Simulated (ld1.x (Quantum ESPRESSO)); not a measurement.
**Pseudopotential generation for Lu: PAW, LDA (PW92)**

Aim: build the potential from the settings below, then test how well it stands in for the atom: other configurations, scattering, ghost states and the plane-wave cutoff that it needs.

The numbers are computed with ld1.x (Quantum ESPRESSO) 7.5 (LDA (PW92), scalar-relativistic, spin-unpolarised reference atom).

### Step 1. Settings

The settings as typed:

* element: lutetium (Lu, Z = 71)
* type: PAW
* frozen core: [Kr] 4d10
* valence charge: 25
* reference configuration: 4f14 5s2 5p6 5d1 6s1 6p0 (charge +1)
* partial waves: 5s (bound): rcut 1.50, rcutus 1.80 bohr; 6s (bound): rcut 1.50, rcutus 1.80 bohr; 5p (bound): rcut 1.90, rcutus 2.35 bohr; 6p (bound, empty): rcut 1.90, rcutus 2.35 bohr; 5d (bound): rcut 2.65, rcutus 2.90 bohr; 5d channel at 0.35 Ry: rcut 2.65, rcutus 2.90 bohr; 4f (bound): rcut 0.85, rcutus 1.20 bohr; 4f channel at 0.65 Ry: rcut 0.85, rcutus 1.20 bohr
* local potential: all-electron potential smoothed inside 1.75 bohr (lloc = -1)
* core correction: Bessel-smoothed model core inside 0.65 bohr
* augmentation charge: BG, radius 0.65 bohr

The nodes and maxima of the atom's own shells, from an earlier all-electron run, set the scale for the radii.

All-electron outer shells of the reference configuration (LDA (PW92), scalar-relativistic, ld1.x):

```csv
shell,level (eV),outermost node (bohr),outermost maximum (bohr)
4p,-364.29,0.25,0.47
4d,-198.53,0.23,0.48
5s,-68.02,0.57,1.04
5p,-38.60,0.61,1.19
4f,-16.63,–,0.47
6s,-10.49,1.41,2.89
5d,-8.15,0.68,1.80
6p,-6.16,1.71,3.76
```

### Step 2. The generation run

Contents of Lu.in:

```
 &input
   title='Lu', zed=71., rel=1, dft='PW', iswitch=3,
   config='[Xe] 4f14 5d1 6s1 6p0',
   nld=4, rlderiv=3.15, eminld=-7.0, emaxld=5.0, deld=0.02
 /
 &inputp
   pseudotype=3, lpaw=.true., tm=.true., lloc=-1, rcloc=1.75,
   nlcc=.true., new_core_ps=.true., rcore=0.65,
   which_augfun='BG', rmatch_augfun=0.65,
   file_pseudopw='Lu.UPF', file_wfcaegen='ae.wfc', file_wfcncgen='nc.wfc', file_beta='beta', file_chi='chi', file_wfcusgen='us.wfc'
 /
8
5S  1  0   2.00   0.00  1.50  1.80  0.0
6S  2  0   1.00   0.00  1.50  1.80  0.0
5P  2  1   6.00   0.00  1.90  2.35  0.0
6P  3  1   0.00   0.00  1.90  2.35  0.0
5D  3  2   1.00   0.00  2.65  2.90  0.0
5D  3  2   0.00   0.35  2.65  2.90  0.0
4F  4  3  14.00   0.00  0.85  1.20  0.0
4F  4  3   0.00   0.65  0.85  1.20  0.0
 &test
   configts(1)='4f14 5s2 5p6 5d1 6s1 6p0'
 /
```

Command:

```bash
$ ld1.x < Lu.in > Lu.out
```

Output in Lu.out (without the banner and most projector matrices):

```text
     Program LD1 v.7.5
     --------------------------- All-electron run ----------------------------

     Lu
     scalar relativistic calculation

     atomic number is 71.00
     dft =PW   lsd =0 sic =0 latt =0  beta=0.20 tr2=1.0E-14
     Exchange-correlation= PW
                           (   1   4   0   0   0   0   0)
     mesh =1271 r(mesh) = 100.71756 a.u. xmin = -7.00 dx = 0.01250
     1 Ry =  13.60569312 eV, c = 137.03599908

     n l     nl                  e(Ry)          e(Ha)          e(eV)
     1 0     1S 1( 2.00)     -4644.9916     -2322.4958    -63198.3299
     2 0     2S 1( 2.00)      -791.1860      -395.5930    -10764.6346
     2 1     2P 1( 6.00)      -696.3518      -348.1759     -9474.3485
     3 0     3S 1( 2.00)      -179.6456       -89.8228     -2444.2030
     3 1     3P 1( 6.00)      -151.1920       -75.5960     -2057.0719
     4 0     4S 1( 2.00)       -36.1154       -18.0577      -491.3756
     4 1     4P 1( 6.00)       -26.7745       -13.3873      -364.2862
     3 2     3D 1(10.00)      -116.9761       -58.4880     -1591.5404
     5 0     5S 1( 2.00)        -4.9996        -2.4998       -68.0225
     5 1     5P 1( 6.00)        -2.8372        -1.4186       -38.6025
     4 2     4D 1(10.00)       -14.5916        -7.2958      -198.5285
     4 3     4F 1(14.00)        -1.2221        -0.6110       -16.6271
     5 2     5D 1( 1.00)        -0.5989        -0.2995        -8.1487
     6 0     6S 1( 1.00)        -0.7708        -0.3854       -10.4872
     6 1     6P 1( 0.00)        -0.4531        -0.2266        -6.1650

     final scf error:  3.7E-16 reached in  31 iterations

     Etot =  -29108.486371 Ry,  -14554.243185 Ha, -396041.132836 eV

     Ekin =   31802.975864 Ry,   15901.487932 Ha,  432701.529998 eV
     Encl =  -71717.225435 Ry,  -35858.612718 Ha, -975762.560903 eV
     Eh   =   11388.083126 Ry,    5694.041563 Ha,  154942.764276 eV
     Exc  =    -582.319926 Ry,    -291.159963 Ha,   -7922.866207 eV

     normalization and overlap integrals

     s(1S/1S) =  1.000000  <r> =   0.0193  <r2> =    0.0005  r(max) =   0.0121
     s(2S/2S) =  1.000000  <r> =   0.0819  <r2> =    0.0079  r(max) =   0.0698
     s(2P/2P) =  1.000000  <r> =   0.0729  <r2> =    0.0065  r(max) =   0.0564
     s(3S/3S) =  1.000000  <r> =   0.2128  <r2> =    0.0518  r(max) =   0.1969
     s(3P/3P) =  1.000000  <r> =   0.2125  <r2> =    0.0523  r(max) =   0.1944
     s(4S/4S) =  1.000000  <r> =   0.4782  <r2> =    0.2583  r(max) =   0.4437
     s(4P/4P) =  1.000000  <r> =   0.5081  <r2> =    0.2939  r(max) =   0.4664
     s(3D/3D) =  1.000000  <r> =   0.1925  <r2> =    0.0435  r(max) =   0.1572
     s(5S/5S) =  1.000000  <r> =   1.1706  <r2> =    1.5443  r(max) =   1.0380
     s(5P/5P) =  1.000000  <r> =   1.3937  <r2> =    2.2144  r(max) =   1.1910
     s(4D/4D) =  1.000000  <r> =   0.5478  <r2> =    0.3485  r(max) =   0.4782
     s(4F/4F) =  1.000000  <r> =   0.7236  <r2> =    0.6974  r(max) =   0.4664
     s(5D/5D) =  1.000000  <r> =   2.4841  <r2> =    7.4661  r(max) =   1.7992
     s(6S/6S) =  1.000000  <r> =   3.3222  <r2> =   12.4308  r(max) =   2.8931
     s(6P/6P) =  1.000000  <r> =   4.3362  <r2> =   21.2104  r(max) =   3.7615

     ------------------------ End of All-electron run ------------------------

     --------------------- Generating PAW atomic setup --------------------

      Generating local potential from pseudized AE potential:
      Matching radius rcloc =   1.7500

      Local pseudo, rcloc= 1.755 Estimated cut-off energy=     7.88 Ry

      Computing core charge for nlcc:

       r > 0.65 : true rho core
      Core charge pseudized with two Bessel functions
      Integrated core pseudo-charge :  27.28
      Wfc-us  5S rcutus= 1.799  Estimated cut-off energy=    16.80 Ry
      Wfc-us  6S rcutus= 1.799  Estimated cut-off energy=    33.52 Ry
      Wfc-us  5P rcutus= 2.369  Estimated cut-off energy=    15.37 Ry
      Wfc-us  6P rcutus= 2.369  Estimated cut-off energy=    28.87 Ry
      Wfc-us  5D rcutus= 2.893  Estimated cut-off energy=    13.77 Ry
      Wfc-us  5D rcutus= 2.893  Estimated cut-off energy=    23.38 Ry
      Wfc-us  4F rcutus= 1.206  Estimated cut-off energy=   109.74 Ry
      Wfc-us  4F rcutus= 1.206  Estimated cut-off energy=   173.12 Ry

     Required augmentation: BG   radius:    0.650000
     Message from routine us2paw:
     WARNING: using Bloechl style augmentation functions is not a good idea, as analytical overlap are not implemented in pwscf: use BESSEL or GAUSS instead.
     Message from routine us2paw:
     WARNING: using Bloechl style augmentation functions is not a good idea, as analytical overlap are not implemented in pwscf: use BESSEL or GAUSS instead.
     Message from routine us2paw:
     WARNING: using Bloechl style augmentation functions is not a good idea, as analytical overlap are not implemented in pwscf: use BESSEL or GAUSS instead.
     Message from routine us2paw:
     WARNING: using Bloechl style augmentation functions is not a good idea, as analytical overlap are not implemented in pwscf: use BESSEL or GAUSS instead.
     [... 1 repeated line left out ...]
     WARNING: using Bloechl style augmentation functions is not a good idea, as analytical overlap are not implemented in pwscf: use BESSEL or GAUSS instead.
     [... 1 repeated line left out ...]
     WARNING: using Bloechl style augmentation functions is not a good idea, as analytical overlap are not implemented in pwscf: use BESSEL or GAUSS instead.
     [... 1 repeated line left out ...]
     WARNING: using Bloechl style augmentation functions is not a good idea, as analytical overlap are not implemented in pwscf: use BESSEL or GAUSS instead.
     [... 1 repeated line left out ...]
     WARNING: using Bloechl style augmentation functions is not a good idea, as analytical overlap are not implemented in pwscf: use BESSEL or GAUSS instead.
     [... 1 repeated line left out ...]
     WARNING: using Bloechl style augmentation functions is not a good idea, as analytical overlap are not implemented in pwscf: use BESSEL or GAUSS instead.
     [... 1 repeated line left out ...]
     WARNING: using Bloechl style augmentation functions is not a good idea, as analytical overlap are not implemented in pwscf: use BESSEL or GAUSS instead.
     [... 1 repeated line left out ...]
     WARNING: using Bloechl style augmentation functions is not a good idea, as analytical overlap are not implemented in pwscf: use BESSEL or GAUSS instead.
     [... 1 repeated line left out ...]
     WARNING: using Bloechl style augmentation functions is not a good idea, as analytical overlap are not implemented in pwscf: use BESSEL or GAUSS instead.
     [... 1 repeated line left out ...]
     WARNING: using Bloechl style augmentation functions is not a good idea, as analytical overlap are not implemented in pwscf: use BESSEL or GAUSS instead.
     [... 1 repeated line left out ...]
     WARNING: using Bloechl style augmentation functions is not a good idea, as analytical overlap are not implemented in pwscf: use BESSEL or GAUSS instead.
     [... 1 repeated line left out ...]
     WARNING: using Bloechl style augmentation functions is not a good idea, as analytical overlap are not implemented in pwscf: use BESSEL or GAUSS instead.
     [... 1 repeated line left out ...]
     WARNING: using Bloechl style augmentation functions is not a good idea, as analytical overlap are not implemented in pwscf: use BESSEL or GAUSS instead.
     [... 1 repeated line left out ...]
     WARNING: using Bloechl style augmentation functions is not a good idea, as analytical overlap are not implemented in pwscf: use BESSEL or GAUSS instead.
     [... 1 repeated line left out ...]
     WARNING: using Bloechl style augmentation functions is not a good idea, as analytical overlap are not implemented in pwscf: use BESSEL or GAUSS instead.
     [... 1 repeated line left out ...]
     WARNING: using Bloechl style augmentation functions is not a good idea, as analytical overlap are not implemented in pwscf: use BESSEL or GAUSS instead.
     [... 1 repeated line left out ...]
     WARNING: using Bloechl style augmentation functions is not a good idea, as analytical overlap are not implemented in pwscf: use BESSEL or GAUSS instead.
     [... 1 repeated line left out ...]
     WARNING: using Bloechl style augmentation functions is not a good idea, as analytical overlap are not implemented in pwscf: use BESSEL or GAUSS instead.
     [... 1 repeated line left out ...]
     WARNING: using Bloechl style augmentation functions is not a good idea, as analytical overlap are not implemented in pwscf: use BESSEL or GAUSS instead.
     [... 1 repeated line left out ...]
     WARNING: using Bloechl style augmentation functions is not a good idea, as analytical overlap are not implemented in pwscf: use BESSEL or GAUSS instead.
     [... 1 repeated line left out ...]
     WARNING: using Bloechl style augmentation functions is not a good idea, as analytical overlap are not implemented in pwscf: use BESSEL or GAUSS instead.
     [... 1 repeated line left out ...]
     WARNING: using Bloechl style augmentation functions is not a good idea, as analytical overlap are not implemented in pwscf: use BESSEL or GAUSS instead.
     [... 1 repeated line left out ...]
     WARNING: using Bloechl style augmentation functions is not a good idea, as analytical overlap are not implemented in pwscf: use BESSEL or GAUSS instead.
     [... 1 repeated line left out ...]
     WARNING: using Bloechl style augmentation functions is not a good idea, as analytical overlap are not implemented in pwscf: use BESSEL or GAUSS instead.
     [... 1 repeated line left out ...]
     WARNING: using Bloechl style augmentation functions is not a good idea, as analytical overlap are not implemented in pwscf: use BESSEL or GAUSS instead.
     [... 1 repeated line left out ...]
     WARNING: using Bloechl style augmentation functions is not a good idea, as analytical overlap are not implemented in pwscf: use BESSEL or GAUSS instead.
     [... 1 repeated line left out ...]
     WARNING: using Bloechl style augmentation functions is not a good idea, as analytical overlap are not implemented in pwscf: use BESSEL or GAUSS instead.
     Gaussians generated with zeta:    79.964867

     Estimated PAW energy =-1061.801810 Ryd

     The PAW screened D coefficients
     7.66470     3.51895     0.00000     0.00000     0.00000     0.00000
     0.00000     0.00000
     3.51895     1.48110     0.00000     0.00000     0.00000     0.00000
     0.00000     0.00000
     0.00000     0.00000    -0.45135     1.11420     0.00000     0.00000
     0.00000     0.00000
     0.00000     0.00000     1.11420     0.74140     0.00000     0.00000
     0.00000     0.00000
     0.00000     0.00000     0.00000     0.00000    -0.13907     0.06732
     0.00000     0.00000
     0.00000     0.00000     0.00000     0.00000     0.06732     0.04359
     0.00000     0.00000
     0.00000     0.00000     0.00000     0.00000     0.00000     0.00000
    -4.92367    -3.24860
     0.00000     0.00000     0.00000     0.00000     0.00000     0.00000
    -3.24860    -3.30616

     The PAW descreened D coefficients (US)
   -57.31975   -28.44561     0.00000     0.00000     0.00000     0.00000
     0.00000     0.00000
   -28.44561   -13.82586     0.00000     0.00000     0.00000     0.00000
     0.00000     0.00000
     0.00000     0.00000    29.07021   -20.58492     0.00000     0.00000
     0.00000     0.00000
     0.00000     0.00000   -20.58492   -26.32307     0.00000     0.00000
     0.00000     0.00000
     0.00000     0.00000     0.00000     0.00000    20.21325     6.59653
     0.00000     0.00000
     0.00000     0.00000     0.00000     0.00000     6.59653    -3.97714
     0.00000     0.00000
     0.00000     0.00000     0.00000     0.00000     0.00000     0.00000
    57.61664    27.88463
     0.00000     0.00000     0.00000     0.00000     0.00000     0.00000
    27.88463    11.03454

     ------------------- End of pseudopotential generation -------------------

     [... the all-electron block is printed once more ...]


     Computing logarithmic derivative in   3.13801
     Computing logarithmic derivative in   3.13801
     Computing the partial wave expansion
     R is outside the sphere for l=    0 j= 0.00
     R is outside the sphere for l=    0 j= 0.00
     R is outside the sphere for l=    1 j= 0.00
     R is outside the sphere for l=    1 j= 0.00
     R is outside the sphere for l=    2 j= 0.00
     R is outside the sphere for l=    2 j= 0.00
     R is outside the sphere for l=    3 j= 0.00
     R is outside the sphere for l=    3 j= 0.00

     ---------------------- Testing the pseudopotential ----------------------

     Lu
     scalar relativistic calculation

     atomic number is 71.00   valence charge is 25.00
     dft = SLA  PW   NOGX NOGC   lsd =0 sic =0 latt =0  beta=0.20 tr2=1.0E-14
     mesh =1271 r(mesh) = 100.71756 xmin = -7.00 dx = 0.01250

     n l     nl             e AE (Ry)        e PS (Ry)    De AE-PS (Ry)
     4 3     4F   1(14.00)       -1.22207       -1.22215        0.00008
     1 0     5S   1( 2.00)       -4.99956       -4.99955       -0.00001
     2 1     5P   1( 6.00)       -2.83723       -2.83725        0.00003
     3 2     5D   1( 1.00)       -0.59892       -0.59895        0.00003
     2 0     6S   1( 1.00)       -0.77079       -0.77078       -0.00002
     3 1     6P   1( 0.00)       -0.45312       -0.45310       -0.00002

     eps = 4.5E-15  iter = 18

     Etot =  -29108.486371 Ry,  -14554.243185 Ha, -396041.132836 eV
     Etotps = -1061.801812 Ry,    -530.900906 Ha,  -14446.549608 eV

     Ekin =     985.868829 Ry,     492.934414 Ha,   13413.428746 eV
     Encl =   -1982.712547 Ry,    -991.356273 Ha,  -26976.178461 eV
     Ehrt =     517.361672 Ry,     258.680836 Ha,    7039.064148 eV
     Ecxc =    -582.319766 Ry,    -291.159883 Ha,   -7922.864041 eV
     (Ecc =    -117.421889 Ry,     -58.710944 Ha,   -1597.606182 eV)

     ---------------------- End of pseudopotential test ----------------------
```

Run time: 2.8 s. Hardware: 1 thread of Intel Xeon 6975P-C, shared host. (Generation and the later configuration tests together.)

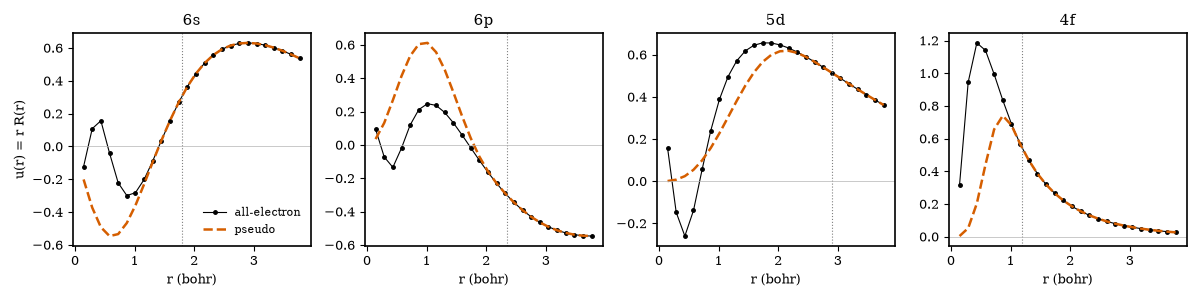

Bound waves of the atom and their pseudo partners (6s, 6p, 5d, 4f), with the matching radii dotted. The curves join 26 sampled radii, too few to resolve the innermost nodes.

(Part 1 of 2 ends here.)
